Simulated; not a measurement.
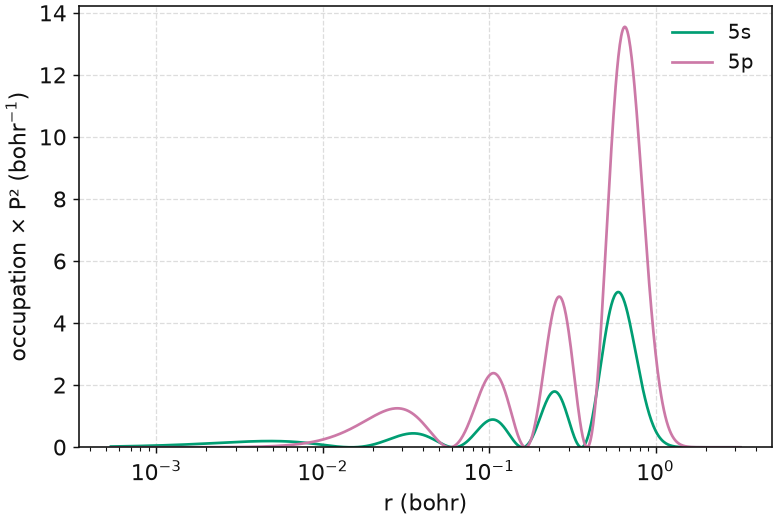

The Pu²⁴⁺ ion; electrons: [Xe] 4f14 5d2. All numbers are computed, not measured: scalar-relativistic Kohn-Sham, r2SCAN, spin-unpolarised, spherical densities, finite nucleus (the in-house radial solver).

The plot shows the radial probability densities P² of 5p and 5s, each times its occupation.

Describe it and give its main numbers.

5s: outer maximum at 0.596 bohr, ⟨r⟩ = 0.613 bohr, 4 nodes, eigenvalue −877.5 eV; 5p: outer maximum at 0.652 bohr, ⟨r⟩ = 0.670 bohr, 3 nodes, eigenvalue −751.1 eV.

Run time: the run behind this took 5.6 s on one thread of Arm Neoverse N1. The host was shared with other jobs.
